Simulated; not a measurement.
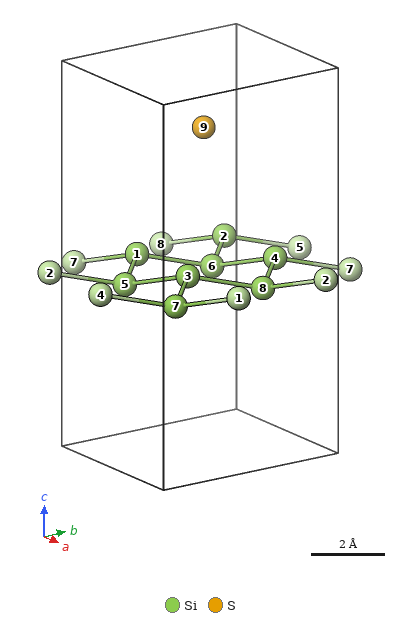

Figure 1. The structure (ball-and-stick view of the cell of the calculation, with the vacuum cut short, seen slightly off an axis; neighbours outside the cell are drawn fainter; atoms are numbered from 1 in the order of the input). An atom can appear more than once, as a periodic image.

# Run report: Si$_{8}$S, single-point calculation

Si$_{8}$S (slab, 9 atoms in the cell), computed with DFT PBE+D3(BJ), scalar-relativistic, plane waves, PAW, PAW set soft_1.

The run did not end well. Figures and captions count atoms from 1; the log counts them from 0 in places.

The input:
```yaml
crystal:
  lattice:
    - [7.6950509495, 0.0, 0.0]
    - [-3.8475254748, 6.6641096057, 0.0]
    - [0.0, 0.0, 17.7707979143]
  atoms:
    - { symbol: Si, position: [0.1666666667, 0.3333333333, 0.2515811578] }
    - { symbol: Si, position: [0.1666666667, 0.8333333333, 0.2515811578] }
    - { symbol: Si, position: [0.6666666667, 0.3333333333, 0.2515811578] }
    - { symbol: Si, position: [0.6666666667, 0.8333333333, 0.2515811578] }
    - { symbol: Si, position: [0.3333333333, 0.1666666667, 0.2250883736] }
    - { symbol: Si, position: [0.3333333333, 0.6666666667, 0.2250883736] }
    - { symbol: Si, position: [0.8333333333, 0.1666666667, 0.2250883736] }
    - { symbol: Si, position: [0.8333333333, 0.6666666667, 0.2250883736] }
    - { symbol: S, position: [0.25, 0.6666666667, 0.437279066], spin: 2.0 }
basis:
  ecutwfc: 420
kpoints:
  mp_grid: { grid: [6, 6, 1] }
hamiltonian:
  xc: pbe
  pseudopotentials: { kind: paw, paw: { folder: soft_1 } }
  dispersion: d3bj
scf:
  occupations: { method: gaussian, width: 0.1 }
output:
  forces: true
  eigenvalues: true
  populations: true
magnetization:
  spin_polarized: true
efield:
  axis: 3
  dipole_correction: true
  ramp_width: 0.04
```

Machine: 1 thread of Arm Neoverse V1, 24 GiB of memory available, shared host.

Launch command:
```bash
dft run input.yaml --threads 1 --pin off --max-ram 3072MiB --backend cpu --events-out ev --progress --plain --runs-dir out
```

The program's output:
```
Engine: dft, aarch64-unknown-linux-gnu
Pseudopotentials: kind: paw
Pseudopotential: Si, paw, valence charge 4, recommended cutoff 420 eV (normal), [file]
Pseudopotential: S, paw, valence charge 6, recommended cutoff 420 eV (normal), [file]
Functional definition: PBE
  parameter kappa = 0.804
  parameter beta = 0.06672455060314922
  exchange = pbe_x(kappa = kappa, mu = beta*pi^2/3)
  correlation = pbe_c(beta = beta)
Crystal: 9 atoms, lattice volume = 911.298 Å³
Basis set: ecut = 420 eV, 17825 PW (Γ), exchange–correlation on 108×108×240 points (8 copies of the dense FFT grid, shifted against one another)
Bands: 29, of which v1, the nominal top of the filled ones, is band 19 counted from 1 (18 counted from 0)
Symmetry: 1 space group operations
k-points: 20 of 36 (time reversal used)
Non-local potential: Si, projectors of the file, l = 0: 2, l = 1: 2, l = 2: 1
Non-local potential: S, projectors of the file, l = 0: 2, l = 1: 2, l = 2: 1
PAW form: soft (Blöchl's): semilocal exchange-correlation on the pseudo side does not see the compensation charge
PAW one-centre angular grid: Si, 110 points (default); XC on 64 Gauss nodes
PAW one-centre angular grid: S, 110 points (default); XC on 64 Gauss nodes
Starting moments: Σ|m| = 2 μB on 1 of 9 sites
Initial wavefunctions: pseudopotential atomic-orbital guess
Functional: x = pbe(κ = 0.804, μ = 0.2195149727645171), c = pbe(β = 0.06672455060314922)
SCF iter   1: F=—  HF=-5983.473539 eV  |F-HF|=—  |Δ(HF+E_count)|=         —  Δρ=1.03e-2 (↑9.70e-3 ↓1.03e-2)  dr2=3.79e0  dr2_m=3.16e-2  M=1.888 μB ∫|m|=1.907 μB  β_m=0.30  ethr=3.10e-3  p=0.000 e·Å  D=2.86e-8 V/Å  ΔV_dip=-0.00 eV  dr2_dipole=7.28e-2  V_vac-E_F(+/−)=6.14/6.14 eV  ⟨swp⟩=15.3  Hψ=9746  notcnv=0
efield: sawtooth ramp at fractional position 0.8112 (placed from the atoms, in the widest stretch of the axis that holds none; the zero of the levels goes with the place), width 0.0400; the density the first Hamiltonian is built on has a dipole p = 0.000 e·Å; the dipole correction subtracts the counter field D = 2.86e-8 V/Å, which shifts the + side's vacuum level by -0.00 eV against the − side's; the planar-averaged density in the ramp window peaks in size at 3.7e-8 e/Å³
preconditioner: auto → LDOS  [metal: Δε(μ)=0.008 eV  Ē_g=7.162 eV  σ=0.100 eV  W_gap=0.05  n_scr=50 (ndim 8)  ℏωp=7.6 eV  f_vac=0.621  D(μ)=10.92/eV (n_scr^D=50)]
spin=Collinear: LDOS preconditioning applied to the charge; magnetization (m = ρ↑ − ρ↓) channel mixes plain (no charge-response kernel on spin).
SCF iter   2: F=—  HF=-5982.780290 eV  |F-HF|=—  |Δ(HF+E_count)|=   6.93e-1  Δρ=7.22e-3 (↑6.38e-3 ↓7.22e-3)  dr2=1.72e0  dr2_m=2.71e-2  M=1.858 μB ∫|m|=1.878 μB  β_m=0.30  ethr=3.10e-3  p=-0.119 e·Å  D=-2.36e-2 V/Å  ΔV_dip=0.42 eV  dr2_dipole=7.09e-2  V_vac-E_F(+/−)=6.15/5.73 eV  ⟨swp⟩=3.1  Hψ=2334  notcnv=0  defer=48  κ⁻¹=1.0e0(r=1)
SCF iter   3: F=—  HF=-5982.375823 eV  |F-HF|=—  |Δ(HF+E_count)|=   4.04e-1  Δρ=3.77e-3 (↑1.49e-3 ↓3.77e-3)  dr2=6.30e-1  dr2_m=2.78e-2  M=1.734 μB ∫|m|=1.764 μB  β_m=0.30  ethr=3.10e-3  p=-0.285 e·Å  D=-5.65e-2 V/Å  ΔV_dip=1.00 eV  dr2_dipole=8.57e-2  V_vac-E_F(+/−)=6.10/5.10 eV  ⟨swp⟩=3.8  Hψ=2324  notcnv=0  defer=48  κ⁻¹=5.2e-3(r=2)
SCF iter   4: F=—  HF=-5982.383356 eV  |F-HF|=—  |Δ(HF+E_count)|=   7.53e-3  Δρ=3.18e-3 (↑1.20e-3 ↓3.18e-3)  dr2=5.55e-1  dr2_m=1.53e-2  M=1.741 μB ∫|m|=1.772 μB  β_m=0.30  ethr=1.66e-3  p=-0.275 e·Å  D=-5.47e-2 V/Å  ΔV_dip=0.97 eV  dr2_dipole=9.71e-2  V_vac-E_F(+/−)=6.12/5.15 eV  ⟨swp⟩=1.0  Hψ=1480  notcnv=0  defer=95  κ⁻¹=2.6e-3(r=3)
SCF iter   5: F=—  HF=-5982.371603 eV  |F-HF|=—  |Δ(HF+E_count)|=   1.18e-2  Δρ=2.03e-3 (↑9.34e-4 ↓2.03e-3)  dr2=3.20e-1  dr2_m=5.41e-3  M=1.806 μB ∫|m|=1.837 μB  β_m=0.30  ethr=1.46e-3  p=-0.287 e·Å  D=-5.71e-2 V/Å  ΔV_dip=1.01 eV  dr2_dipole=6.17e-2  V_vac-E_F(+/−)=6.10/5.09 eV  ⟨swp⟩=1.0  Hψ=1054  notcnv=0  defer=95  κ⁻¹=2.6e-3(r=4)
SCF iter   6: F=—  HF=-5982.350630 eV  |F-HF|=—  |Δ(HF+E_count)|=   2.10e-2  Δρ=1.18e-3 (↑1.04e-3 ↓1.18e-3)  dr2=4.55e-2  dr2_m=3.47e-3  M=1.887 μB ∫|m|=1.920 μB  β_m=1.00  ethr=8.42e-4  p=-0.322 e·Å  D=-6.39e-2 V/Å  ΔV_dip=1.14 eV  dr2_dipole=3.42e-3  V_vac-E_F(+/−)=5.99/4.85 eV  ⟨swp⟩=1.0  Hψ=1098  notcnv=0  defer=99  κ⁻¹=1.2e-4(r=5)
SCF iter   7: F=—  HF=-5982.357530 eV  |F-HF|=—  |Δ(HF+E_count)|=   6.90e-3  Δρ=2.18e-3 (↑7.31e-4 ↓2.18e-3)  dr2=5.81e-2  dr2_m=8.38e-3  M=1.889 μB ∫|m|=1.945 μB  β_m=1.00  ethr=1.20e-4  p=-0.325 e·Å  D=-6.45e-2 V/Å  ΔV_dip=1.15 eV  dr2_dipole=2.06e-3  V_vac-E_F(+/−)=5.89/4.74 eV  ⟨swp⟩=1.6  Hψ=1746  notcnv=0  defer=102  κ⁻¹=1.1e-4(r=6)
SCF iter   8: F=—  HF=-5982.395082 eV  |F-HF|=—  |Δ(HF+E_count)|=   3.76e-2  Δρ=4.16e-3 (↑9.01e-4 ↓4.16e-3)  dr2=2.39e-1  dr2_m=2.34e-2  M=1.892 μB ∫|m|=1.975 μB  β_m=1.00  ethr=1.20e-4  p=-0.326 e·Å  D=-6.47e-2 V/Å  ΔV_dip=1.15 eV  dr2_dipole=1.19e-2  V_vac-E_F(+/−)=5.83/4.69 eV  ⟨swp⟩=2.0  Hψ=1873  notcnv=0  defer=103  κ⁻¹=7.3e-5(r=7)
SCF iter   9: F=—  HF=-5982.495213 eV  |F-HF|=—  |Δ(HF+E_count)|=   1.00e-1  Δρ=4.08e-3 (↑2.49e-3 ↓4.08e-3)  dr2=3.86e-1  dr2_m=5.43e-3  M=1.922 μB ∫|m|=2.005 μB  β_m=1.00  ethr=1.20e-4  p=-0.323 e·Å  D=-6.41e-2 V/Å  ΔV_dip=1.14 eV  dr2_dipole=1.72e-2  V_vac-E_F(+/−)=5.74/4.60 eV  ⟨swp⟩=2.3  Hψ=1860  notcnv=0  defer=103  κ⁻¹=6.8e-5(r=8)
SCF iter  10: F=—  HF=-5982.543958 eV  |F-HF|=—  |Δ(HF+E_count)|=   4.87e-2  Δρ=3.84e-3 (↑3.57e-3 ↓3.84e-3)  dr2=4.74e-1  dr2_m=4.19e-4  M=1.939 μB ∫|m|=2.020 μB  β_m=1.20  ethr=1.20e-4  p=-0.323 e·Å  D=-6.41e-2 V/Å  ΔV_dip=1.14 eV  dr2_dipole=1.86e-2  V_vac-E_F(+/−)=5.71/4.57 eV  ⟨swp⟩=1.6  Hψ=1782  notcnv=0  defer=100
Mixer restart at iter 10: flushing history
spin-set hold released at iteration 10 (site moments contracting): the magnetisation degrees of freedom join the quasi-Newton model from the next iteration; the mixer history was flushed
SCF iter  11: F=—  HF=-5982.451028 eV  |F-HF|=—  |Δ(HF+E_count)|=   9.29e-2  Δρ=2.38e-3 (↑2.34e-3 ↓2.38e-3)  dr2=2.07e-1  dr2_m=9.78e-5  M=1.921 μB ∫|m|=2.016 μB  β_m=0.57  ethr=1.20e-4  p=-0.299 e·Å  D=-5.94e-2 V/Å  ΔV_dip=1.06 eV  dr2_dipole=8.10e-3  V_vac-E_F(+/−)=5.67/4.61 eV  ⟨swp⟩=2.0  Hψ=1787  notcnv=0  defer=100
density mixer auto → msr1: a metal under ldos (density of states about μ 0.53 of a free-electron gas's, 50 screened modes)
SCF iter  12: F=—  HF=-5982.384176 eV  |F-HF|=—  |Δ(HF+E_count)|=   6.69e-2  Δρ=4.39e-4 (↑4.39e-4 ↓3.75e-4)  dr2=5.33e-3  dr2_m=9.94e-4  M=1.890 μB ∫|m|=1.995 μB  β_m=0.56  ethr=1.20e-4  p=-0.274 e·Å  D=-5.44e-2 V/Å  ΔV_dip=0.97 eV  dr2_dipole=1.07e-3  V_vac-E_F(+/−)=5.67/4.70 eV  ⟨swp⟩=2.5  Hψ=2120  notcnv=0  defer=100
SCF iter  13: F=—  HF=-5982.386008 eV  |F-HF|=—  |Δ(HF+E_count)|=   1.83e-3  Δρ=3.81e-4 (↑2.51e-4 ↓3.81e-4)  dr2=3.03e-3  dr2_m=7.16e-4  M=1.889 μB ∫|m|=1.983 μB  β_m=0.57  ethr=1.40e-5  p=-0.256 e·Å  D=-5.08e-2 V/Å  ΔV_dip=0.90 eV  dr2_dipole=8.36e-4  V_vac-E_F(+/−)=5.68/4.78 eV  ⟨swp⟩=2.0  Hψ=1510  notcnv=0  defer=100
SCF iter  14: F=—  HF=-5982.386943 eV  |F-HF|=—  |Δ(HF+E_count)|=   9.35e-4  Δρ=2.38e-4 (↑1.21e-4 ↓2.38e-4)  dr2=1.20e-3  dr2_m=2.27e-4  M=1.889 μB ∫|m|=1.983 μB  β_m=0.78  ethr=7.97e-6  p=-0.264 e·Å  D=-5.25e-2 V/Å  ΔV_dip=0.93 eV  dr2_dipole=3.09e-4  V_vac-E_F(+/−)=5.71/4.77 eV  ⟨swp⟩=2.0  Hψ=1541  notcnv=0  defer=100
SCF iter  15: F=—  HF=-5982.387450 eV  |F-HF|=—  |Δ(HF+E_count)|=   5.07e-4  Δρ=1.21e-4 (↑6.18e-5 ↓1.21e-4)  dr2=8.72e-4  dr2_m=3.82e-5  M=1.889 μB ∫|m|=1.983 μB  β_m=0.63  ethr=3.16e-6  p=-0.271 e·Å  D=-5.37e-2 V/Å  ΔV_dip=0.95 eV  dr2_dipole=1.21e-4  V_vac-E_F(+/−)=5.72/4.77 eV  ⟨swp⟩=2.0  Hψ=1799  notcnv=0  defer=100
SCF iter  16: F=—  HF=-5982.387359 eV  |F-HF|=—  |Δ(HF+E_count)|=   9.11e-5  Δρ=6.08e-5 (↑2.66e-5 ↓6.08e-5)  dr2=4.79e-5  dr2_m=1.29e-5  M=1.889 μB ∫|m|=1.984 μB  β_m=0.73  ethr=2.30e-6  p=-0.275 e·Å  D=-5.47e-2 V/Å  ΔV_dip=0.97 eV  dr2_dipole=9.70e-7  V_vac-E_F(+/−)=5.73/4.76 eV  ⟨swp⟩=2.0  Hψ=1497  notcnv=0  defer=100
SCF iter  17: F=—  HF=-5982.387376 eV  |F-HF|=—  |Δ(HF+E_count)|=   1.68e-5  Δρ=4.21e-5 (↑1.53e-5 ↓4.21e-5)  dr2=2.01e-5  dr2_m=5.84e-6  M=1.889 μB ∫|m|=1.984 μB  β_m=0.81  ethr=1.26e-7  p=-0.276 e·Å  D=-5.49e-2 V/Å  ΔV_dip=0.98 eV  dr2_dipole=5.82e-8  V_vac-E_F(+/−)=5.73/4.75 eV  ⟨swp⟩=2.8  Hψ=1966  notcnv=0  defer=100
SCF iter  18: F=—  HF=-5982.387404 eV  |F-HF|=—  |Δ(HF+E_count)|=   2.82e-5  Δρ=3.30e-5 (↑1.31e-5 ↓3.30e-5)  dr2=2.87e-5  dr2_m=3.00e-6  M=1.889 μB ∫|m|=1.984 μB  β_m=0.73  ethr=5.30e-8  p=-0.277 e·Å  D=-5.49e-2 V/Å  ΔV_dip=0.98 eV  dr2_dipole=8.94e-8  V_vac-E_F(+/−)=5.73/4.75 eV  ⟨swp⟩=3.0  Hψ=2165  notcnv=0  defer=100
SCF iter  19: F=—  HF=-5982.387416 eV  |F-HF|=—  |Δ(HF+E_count)|=   1.20e-5  Δρ=2.62e-5 (↑1.00e-5 ↓2.62e-5)  dr2=1.12e-5  dr2_m=2.10e-6  M=1.889 μB ∫|m|=1.983 μB  β_m=0.73  ethr=5.30e-8  p=-0.277 e·Å  D=-5.49e-2 V/Å  ΔV_dip=0.98 eV  dr2_dipole=2.96e-8  V_vac-E_F(+/−)=5.73/4.75 eV  ⟨swp⟩=3.0  Hψ=2234  notcnv=0  defer=100
```

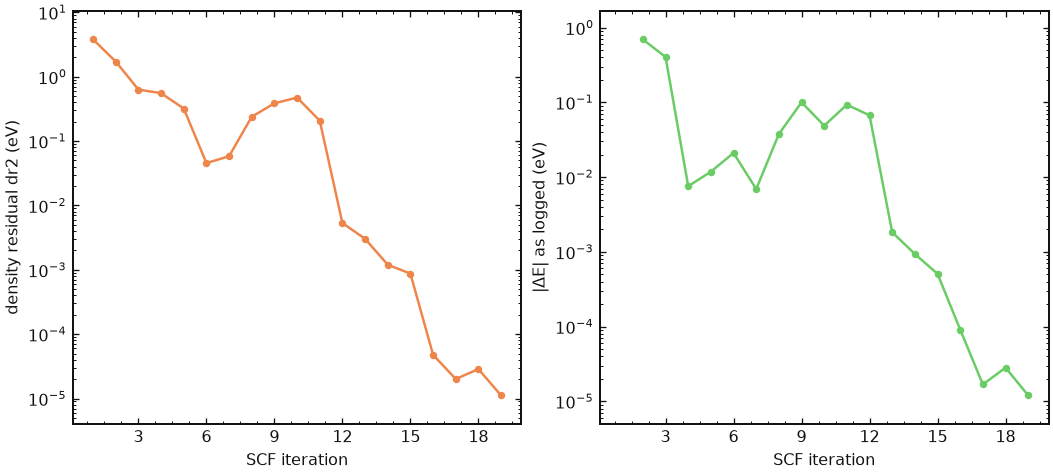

Figure 2. Convergence of the self-consistent field: density residual dr2 and size of the energy change against the SCF iteration. The run ended after 19 iterations.

```
Error: SIGTERM received: cancelled by the caller after 19 completed SCF iterations
```

What the run reported:

- outcome: stopped at the time limit
- wall time: 2 min
- peak memory: 1.3 GiB

What went wrong:

The run was cut off by its time limit, so the output is incomplete.
